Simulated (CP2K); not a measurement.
# PBE/6-31G(d) (spherical functions) run of C4H6O2 (methyl acrylate)

Aim: the energy change on altering one bond length of C4H6O2 (methyl acrylate) at PBE/6-31G* (spherical functions), from 2 runs. 

The calculation is run with CP2K 2026.2.

1 further run of the same task is left out (it didn't finish).

## 1. The structure to begin with

The species is C4H6O2 (12 atoms), meant as a singlet with charge 0. As SMILES, `C=CC(=O)OC`. The shape is that of a PBE0-D4/def2-TZVP optimisation. This is one conformer, not always the lowest.

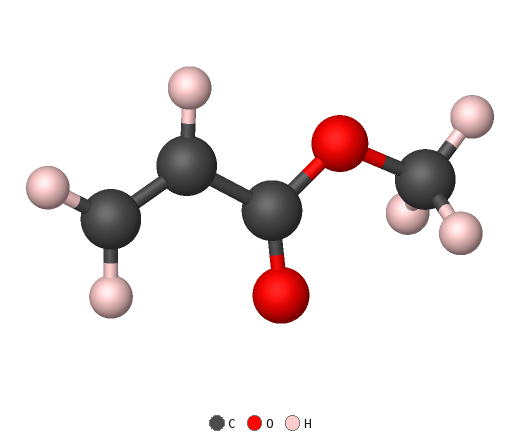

Viewed from a chosen angle; carbon dark grey, oxygen red, hydrogen pink.

## 2. The energy at PBE/6-31G(d) (spherical functions)

File qs.inp:

```
&GLOBAL
   PROJECT_NAME qs
   RUN_TYPE ENERGY
   PRINT_LEVEL MEDIUM
&END GLOBAL

&FORCE_EVAL
   METHOD QUICKSTEP
   &DFT
      BASIS_SET_FILE_NAME ./6_31gs.basis
      POTENTIAL_FILE_NAME POTENTIAL
      ! Quickstep
      &QS
         METHOD GAPW
         EPS_DEFAULT 1.0E-10
      &END QS
      &MGRID
         CUTOFF 280
         REL_CUTOFF 50
         NGRIDS 4
      &END MGRID
      &POISSON
         PERIODIC NONE
         POISSON_SOLVER MULTIPOLE
      &END POISSON
      ! self-consistent field
      &SCF
         SCF_GUESS ATOMIC
         EPS_SCF 1.0E-07
         MAX_SCF 100
         ADDED_MOS 5
         &DIAGONALIZATION
            ALGORITHM STANDARD
         &END DIAGONALIZATION
         &MIXING
            METHOD PULAY_MIXING
            ALPHA 0.3
            NBUFFER 8
         &END MIXING
      &END SCF
      ! functional
      &XC
         &XC_FUNCTIONAL
            &GGA_X_PBE
            &END GGA_X_PBE
            &GGA_C_PBE
            &END GGA_C_PBE
         &END XC_FUNCTIONAL
      &END XC
      ! extra output
      &PRINT
         &MOMENTS
            PERIODIC F
            REFERENCE COM
            MAX_MOMENT 1
         &END MOMENTS
         &MO ON
            ENERGIES T
            OCCUPATION_NUMBERS T
            NDIGITS 6
            &EACH
               QS_SCF 0
            &END EACH
            ADD_LAST NUMERIC
         &END MO
         &LOWDIN ON
         &END LOWDIN
         &HIRSHFELD OFF
         &END HIRSHFELD
         &MO_MOLDEN ON
            NDIGITS 8
         &END MO_MOLDEN
      &END PRINT
   &END DFT
   &SUBSYS
      ! vacuum box
      &CELL
         ABC 12.7 11.1 9
         PERIODIC NONE
      &END CELL
      &COORD
         C     -2.188400     1.173500     0.033200
         C     -0.898000     1.068600     0.317400
         C     -0.132300    -0.126500    -0.095900
         O     -0.573100    -1.071600    -0.696400
         O      1.147600    -0.025700     0.290700
         C      1.973000    -1.129800    -0.060300
         H     -2.692500     0.379400    -0.506600
         H     -2.765600     2.041400     0.327700
         H     -0.356100     1.838200     0.854600
         H      1.998300    -1.261200    -1.143100
         H      2.964900    -0.893300     0.318300
         H      1.599100    -2.048400     0.394500
      &END COORD
      &TOPOLOGY
         &CENTER_COORDINATES
         &END CENTER_COORDINATES
      &END TOPOLOGY
      &KIND C
         BASIS_SET 6-31Gs
         POTENTIAL ALL
         LEBEDEV_GRID 194
         RADIAL_GRID 100
      &END KIND
      &KIND O
         BASIS_SET 6-31Gs
         POTENTIAL ALL
         LEBEDEV_GRID 194
         RADIAL_GRID 100
      &END KIND
      &KIND H
         BASIS_SET 6-31Gs
         POTENTIAL ALL
         LEBEDEV_GRID 194
         RADIAL_GRID 100
      &END KIND
   &END SUBSYS
&END FORCE_EVAL
```

On the command line:

```sh
$ OMP_NUM_THREADS=1 cp2k.psmp qs.inp > qs.out
```

Log:

```text
CP2K| version string:                                       CP2K version 2026.2
[...]
 GLOBAL| Method name                                                        CP2K
[...]
 GLOBAL| Run type                                                         ENERGY
[...]
 DFT| Spin restricted Kohn-Sham (RKS) calculation                            RKS
 DFT| Multiplicity                                                             1
[...]
 DFT| Charge                                                                   0
[...]
 FUNCTIONAL| GGA_X_PBE:
[...]
 FUNCTIONAL| GGA_C_PBE:
[...]
 QS| Method:                                                                GAPW
[...]
 QS| Density cutoff [a.u.]:                                                140.0
[...]
 QS| Relative density cutoff [a.u.]:                                        25.0
[...]
                             - Atoms:                                         12
[...]
                             - Spherical basis functions:                     96
[...]
 Number of electrons:                                                         46
[...]
     1 NoMix/Diag. 0.30E+00    1.2     0.63795524      -307.1118834689 -3.07E+02
[...]
    25 Pulay/Diag. 0.30E+00    1.3     0.00000009      -306.0923180926 -3.39E-07
  *** SCF run converged in    25 steps ***
[...]
  Overlap energy of the core charge distribution:               0.00001372599287
  Self energy of the core charge distribution:               -270.73407068515826
  Core Hamiltonian energy:                                    -38.98489255933048
  Hartree energy:                                              92.20981252483516
  Exchange-correlation energy:                                -16.82904609438082
[...]
                     Mulliken Population Analysis
 #  Atom  Element  Kind  Atomic population                           Net charge
       1     C        1          6.324091                             -0.324091
       2     C        1          6.138445                             -0.138445
       3     C        1          5.500689                              0.499311
       4     O        2          8.407332                             -0.407332
       5     O        2          8.396138                             -0.396138
       6     C        1          6.277189                             -0.277189
       7     H        3          0.817242                              0.182758
       8     H        3          0.836483                              0.163517
       9     H        3          0.842032                              0.157968
      10     H        3          0.817331                              0.182669
      11     H        3          0.825403                              0.174597
      12     H        3          0.817626                              0.182374
[...]
  Dipole moment [Debye]
    X=  0.8447053E+00 Y=  0.9548756E+00 Z=  0.7122866E+00  Total=      1.4603653
 ENERGY| Total FORCE_EVAL ( QS ) energy [hartree]           -306.092318092598703
[...]
```

Run time: 33 s. Hardware: 1 thread of Arm Neoverse V1, shared host; peak memory 1.1 GiB.

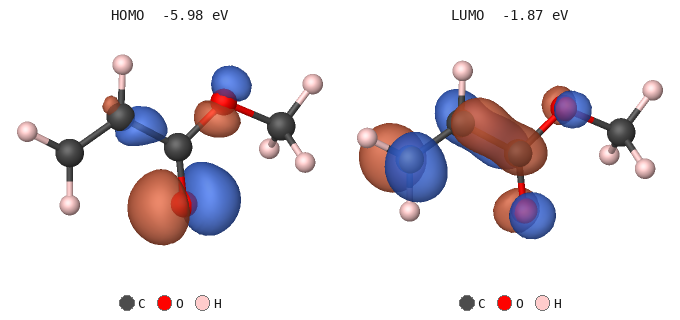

Frontier orbitals of this run, surfaces at ±0.2 Å^-3/2.

## 3. The distorted shape at the same level

File gas.inp:

```
&GLOBAL
    PROJECT_NAME gas
    RUN_TYPE ENERGY
    PRINT_LEVEL MEDIUM
&END GLOBAL
&FORCE_EVAL
    METHOD QUICKSTEP
    &DFT
        BASIS_SET_FILE_NAME ./6_31gs.basis
        POTENTIAL_FILE_NAME POTENTIAL
        &QS
            METHOD GAPW
            EPS_DEFAULT 1.0E-10
        &END QS
        &MGRID
            CUTOFF 280
            REL_CUTOFF 50
            NGRIDS 4
        &END MGRID
        &POISSON
            PERIODIC NONE
            POISSON_SOLVER MULTIPOLE
        &END POISSON
        &SCF
            SCF_GUESS ATOMIC
            EPS_SCF 1.0E-07
            MAX_SCF 40
            &OT
                MINIMIZER CG
                PRECONDITIONER FULL_SINGLE_INVERSE
            &END OT
            &OUTER_SCF
                EPS_SCF 1.0E-07
                MAX_SCF 10
            &END OUTER_SCF
        &END SCF
        &XC
            &XC_FUNCTIONAL
                &GGA_X_PBE
                &END GGA_X_PBE
                &GGA_C_PBE
                &END GGA_C_PBE
            &END XC_FUNCTIONAL
        &END XC
        &PRINT
            &MOMENTS
                PERIODIC F
                REFERENCE COM
                MAX_MOMENT 1
            &END MOMENTS
            &MO_CUBES
                NLUMO 3
                NHOMO -1
                WRITE_CUBE F
            &END MO_CUBES
            &LOWDIN ON
            &END LOWDIN
            &HIRSHFELD OFF
            &END HIRSHFELD
        &END PRINT
    &END DFT
    &SUBSYS
        &CELL
            ABC 12.7 11.1 9
            PERIODIC NONE
        &END CELL
        &COORD
            UNIT bohr
            C     -4.0105166     2.4855133     0.2329711
            C     -1.5720140     2.2872810     0.7700313
            C     -0.1250507     0.0288693    -0.0109925
            O     -1.0830020    -2.0250305    -1.3160053
            O      2.2936097     0.2193537     0.7195756
            C      3.8533897    -1.8670929     0.0562817
            H     -4.9631276     0.9848818    -0.7871031
            H     -5.1012665     4.1256066     0.7894954
            H     -0.5479714     3.7416143     1.7851921
            H      3.9011997    -2.1154029    -1.9899137
            H      5.7278090    -1.4201726     0.7717320
            H      3.1468211    -3.6029953     0.9157292
        &END COORD
        &TOPOLOGY
            &CENTER_COORDINATES
            &END CENTER_COORDINATES
        &END TOPOLOGY
        &KIND C
            BASIS_SET 6-31Gs
            POTENTIAL ALL
            LEBEDEV_GRID 194
            RADIAL_GRID 100
        &END KIND
        &KIND O
            BASIS_SET 6-31Gs
            POTENTIAL ALL
            LEBEDEV_GRID 194
            RADIAL_GRID 100
        &END KIND
        &KIND H
            BASIS_SET 6-31Gs
            POTENTIAL ALL
            LEBEDEV_GRID 194
            RADIAL_GRID 100
        &END KIND
    &END SUBSYS
&END FORCE_EVAL
```

On the command line:

```sh
$ OMP_NUM_THREADS=1 cp2k.psmp -i gas.inp > gas.out 2>&1
```

Log (excerpt; [...] marks lines left out):

```text
CP2K| version string:                                       CP2K version 2026.2
[...]
 GLOBAL| Method name                                                        CP2K
[...]
 GLOBAL| Run type                                                         ENERGY
[...]
 DFT| Spin restricted Kohn-Sham (RKS) calculation                            RKS
 DFT| Multiplicity                                                             1
[...]
 DFT| Charge                                                                   0
[...]
 FUNCTIONAL| GGA_X_PBE:
[...]
 FUNCTIONAL| GGA_C_PBE:
[...]
 QS| Method:                                                                GAPW
[...]
 QS| Density cutoff [a.u.]:                                                140.0
[...]
 QS| Relative density cutoff [a.u.]:                                        25.0
[...]
                             - Atoms:                                         12
[...]
                             - Spherical basis functions:                     96
[...]
 Number of electrons:                                                         46
[...]
     1 OT CG       0.80E-01    1.2     0.43295900      -293.7000619771 -2.94E+02
[...]
    16 OT CG       0.18E-02    1.2     0.00000007      -306.0691996796  5.68E-14
  *** SCF run converged in    16 steps ***
[...]
  Overlap energy of the core charge distribution:               0.00001150372595
  Self energy of the core charge distribution:               -270.73407068515826
  Core Hamiltonian energy:                                    -39.43235669114487
  Hartree energy:                                              92.61848642397004
  Exchange-correlation energy:                                -16.71113223752385
[...]
                     Mulliken Population Analysis
 #  Atom  Element  Kind  Atomic population                           Net charge
       1     C        1          6.313147                             -0.313147
       2     C        1          6.132607                             -0.132607
       3     C        1          5.487660                              0.512340
       4     O        2          8.499025                             -0.499025
       5     O        2          8.371066                             -0.371066
[...]
  Dipole moment [Debye]
    X=  0.1139814E+01 Y=  0.1494847E+01 Z=  0.1068249E+01  Total=      2.1621514
[...]
 HOMO - LUMO gap [eV] :    3.144399
 ENERGY| Total FORCE_EVAL ( QS ) energy [hartree]           -306.069199679604253
[...]
```

It took 2.9 min on 1 thread of Arm Neoverse V1, shared host; peak memory 0.69 GiB.

## 4. Results

At PBE/6-31G* (spherical functions):

| quantity | value |
| --- | --- |
| first shape: total energy | -306.09232 Eh |
| first shape: dipole moment | 1.46 D |
| first shape: HOMO energy | -5.98 eV |
| first shape: LUMO energy | -1.87 eV |
| first shape: HOMO–LUMO gap | 4.11 eV |
| distorted shape: total energy | -306.06920 Eh |
| distorted shape: dipole moment | 2.16 D |
| distorted shape: HOMO energy | -5.48 eV |
| distorted shape: LUMO energy | -2.34 eV |
| distorted shape: HOMO–LUMO gap | 3.14 eV |
| energy change with the C3–O4 bond stretched from 1.203 to 1.384 Å | 0.629 eV |

In words: With the C3–O4 bond stretched from 1.203 to 1.384 Å the energy rises by 0.63 eV (60.7 kJ/mol). The first shape isn't relaxed at this level, so the change isn't measured from a minimum.
